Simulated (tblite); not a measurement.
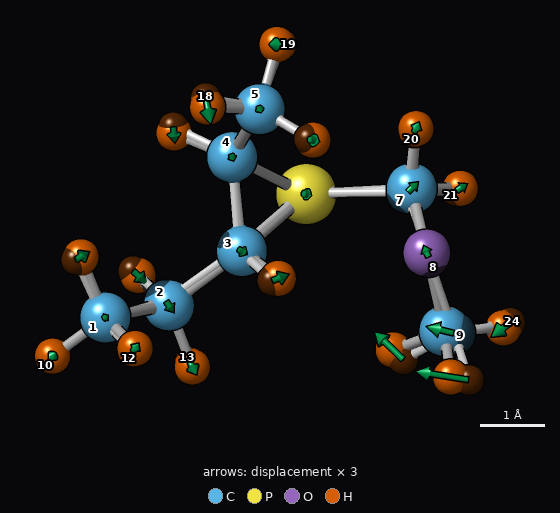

This is a relaxation of C7H15OP. The starting structure is drawn faded, the final one solid; green arrows show the displacements, 3 times their true length. The two geometries are superimposed by the best rigid fit.

The picture is a ball-and-stick view, seen at a tilt.

Method: GFN2-xTB geometry optimisation, gas phase in tblite 0.8.0. 

> Which element moves most?

Hydrogen: up to 0.29 Å, against 0.16 Å for carbon.

> What did the optimiser do to the structure, and how much energy did it gain?

After 73 geometry steps the energy has fallen by 4.07 kcal/mol. The largest move after the best rigid fit is that of an H atom, 0.29 Å. Largest moves by element: H 0.29 Å, C 0.16 Å, O 0.08 Å, P 0.07 Å. Among the contacts that change: C–C 1.468 → 1.507 Å, C–P 1.862 → 1.900 Å, C–P 1.829 → 1.865 Å, C–O 1.436 → 1.401 Å. Bond angles that change, for instance: P–C–O 119.8° → 115.5°, C–C–H 118.1° → 114.8°, C–C–H 111.1° → 114.0°.

The GFN2-xTB geometry optimisation behind this (24 atoms in its input) took 0.64 s (wall time) on one thread of Arm Neoverse V1, with a peak memory of 0.18 GiB. The host was shared with other jobs.
